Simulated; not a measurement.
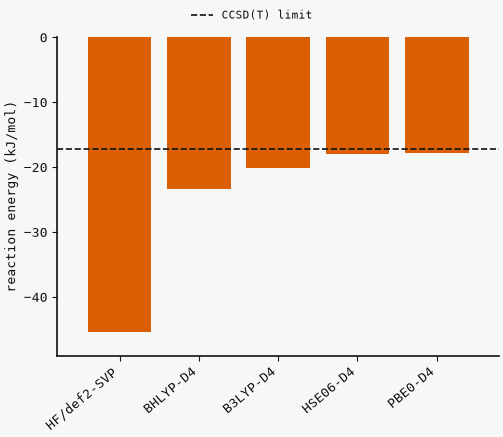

Electronic reaction energy of C₂H₉NOSi (CN[SiH](C)O) + H₂ ([H][H]) → CH₇NOSi (CN[SiH2]O) + CH₄ (C) (SMILES in brackets) at several levels (functionals in def2-TZVPP unless a basis is named), isolated molecules at PBE0-D4 triple-zeta geometries, minima by their frequencies, no zero-point or thermal terms. The line is frozen-core CCSD(T) at the basis limit (MP2 extrapolated from triple and quadruple zeta, plus CCSD(T) less MP2 in a smaller set). The distance of HF/def2-SVP to the limit includes basis error.

What range do the values span, the line included?

Answer. From −45.4 kJ/mol (HF/def2-SVP) to −17.2 kJ/mol (CCSD(T) limit).

Give the values.

Answer.
```csv
level,kJ/mol,less CCSD(T) limit
HF/def2-SVP,−45.4,−28.3
BHLYP-D4,−23.4,−6.2
B3LYP-D4,−20.1,−3.0
HSE06-D4,−18.0,−0.8
PBE0-D4,−17.7,−0.6
CCSD(T) limit,−17.2,0.0
```

Note: one conformer of each flexible molecule.
